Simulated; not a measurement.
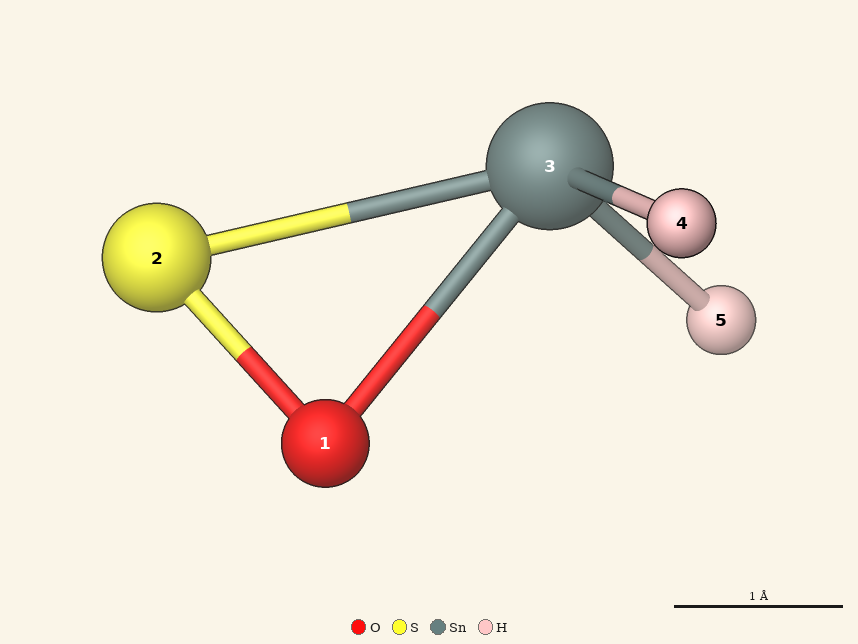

(Drawn from a calculation with the program.)

Orthographic view. Atoms fade into the background with distance from the viewer. Geometry: atoms displaced at random (about 0.13 Å) from a stationary point of GFN2-xTB.

Write a Z-matrix (Å, degrees) in the order of the atom numbers, with these reference atoms: 2 to 1; 3 to 1, 2; 4 to 3, 1, 2; 5 to 3, 4, 1.

```
O  
S    1   1.532
Sn   1   2.173   2    79.1
H    3   1.818   1    86.8   2   127.6
H    3   1.699   4    99.1   1   -94.2
```

Timing: the CCSD(T)/def2-TZVPP run behind this (5 atoms in its input) took 2 min of wall time on 4 threads (processor not recorded). The program was a development build.
